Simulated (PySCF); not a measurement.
## Electronic structure of C₅H₁₁NSi (SMILES C/N=C/C1C[SiH2]C1) in real space

Input file:

```
{"job": {"kind": "nmr", "xc": "PBE0", "basis": "pcSseg-1"}, "charge": 0, "multiplicity": 1}
C      2.539511    -0.500042    -0.749501
N      1.246807     0.064869    -0.494757
C      0.310972    -0.693549    -0.114366
C     -1.082865    -0.205857     0.132348
C     -2.124615    -0.752582    -0.900851
Si    -3.006055     0.918789    -0.721977
C     -1.309363     1.321526     0.006063
H      2.597636    -1.594730    -0.580706
H      2.835537    -0.289785    -1.790490
H      3.290877    -0.006606    -0.111260
H      0.465637    -1.787762     0.020055
H     -1.388370    -0.549799     1.136984
H     -1.664202    -0.847054    -1.898286
H     -2.614977    -1.702272    -0.646387
H     -3.491120     1.624578    -1.948779
H     -4.113663     0.898170     0.284160
H     -0.613708     1.728473    -0.744771
H     -1.194932     1.901431     0.931605
```

Run with:

```sh
OMP_NUM_THREADS=1 python probes_run.py task.json out
```

Geometry: PBE0-D3(BJ)/def2-SVP.

All numbers below come from PySCF, PBE0/pcSseg-1, SCF density, gas phase, non-relativistic.

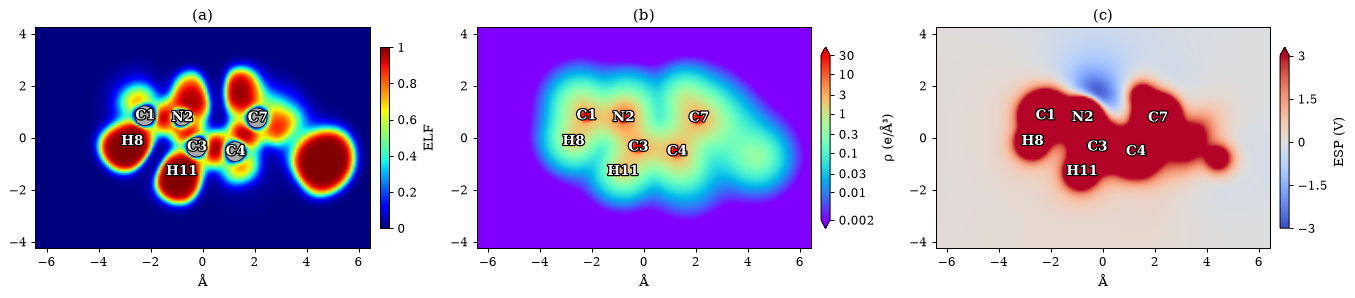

Figure 1. (a) ELF; (b) electron density; (c) molecular electrostatic potential on the plane of atoms C1, N2 and C3. Grey discs cover the atomic cores in the ELF map.

> Read the bonding off the picture.

The plane passes through C, N and H nuclei.
C–N (1.26 Å): the density is about 2.8 e/Å³ at the midpoint; the ELF peaks at about 0.90 between the atoms: a multiple bond.
C–C (1.50 Å): ρ at the midpoint is about 1.7 e/Å³; the ELF peaks at about 0.95 between the atoms, as expected for a shared electron pair.
C–H (1.11 Å): ρ at the midpoint is about 1.9 e/Å³; the ELF climbs to about 1 towards the hydrogen, as it does in any bond to H: a covalent bond by its length.
C–N (1.43 Å): ρ at the midpoint is about 2 e/Å³; the ELF peaks at about 0.95 between the atoms (a shared electron pair).
C–C (1.55 Å): ρ is about 1.6 e/Å³ halfway; the ELF peaks at about 0.95 between the atoms (a covalent bond).
The ELF also peaks beside N2, away from the bonds: lone-pair regions.
In this plane, outside the dense part of the molecule, the potential is most negative (−2.7 V) near N2.

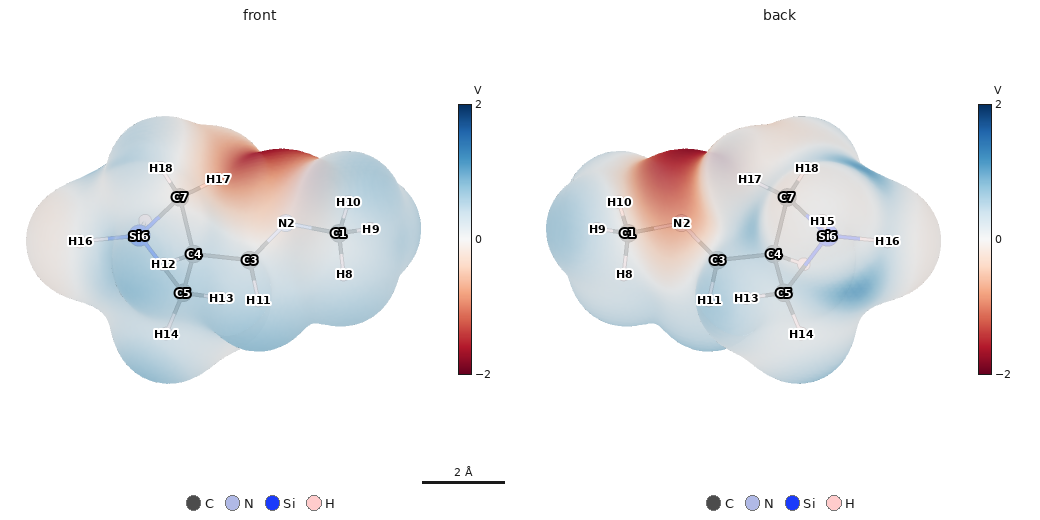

Figure 2. The electrostatic potential painted on the density surface at 0.002 e/bohr³, seen from the front and from behind; red is negative and blue positive.

> Which sites attract a positive test charge, and which a negative one?

A positive charge is drawn to the negative regions and a negative charge to the positive ones. The most negative region (about −1.7 V) lies over N2, the most positive (about +1.0 V) over Si6. N2 is a likely acceptor of a hydrogen bond.

The PBE0/pcSseg-1 NMR shielding run behind this (18 atoms in its input) needed 32 s of wall time on one thread of Arm Neoverse V2, with a peak memory of 1 GiB. The host was shared with other jobs.
